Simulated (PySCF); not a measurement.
```xyz
6
charge 0, multiplicity 1
Se    0.1484   -0.2428   -0.1214
O     0.9926    1.1058   -0.4229
O    -0.1304   -0.1735    1.6563
O    -1.5082    0.1623   -0.6997
H     0.0368    0.7478    1.9312
H    -1.5482    1.1340   -0.7792
```

The geometry was computed by an optimisation with B3LYP/def2-SVP.

What structure does this define?

It has 6 atoms: 2 hydrogen, 3 oxygen and 1 selenium (H₂O₃Se). This geometry has Cs symmetry. Coordination: 1 Se trigonal pyramidal; 2 O bent.

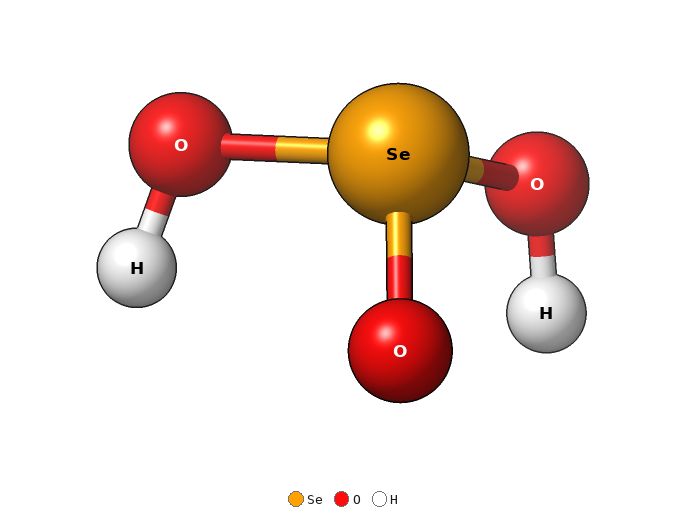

Cost: the run behind this (6 atoms in its input) took 90 s of wall time on 2 threads of Arm Neoverse N1. The host was shared, so the time is rough.
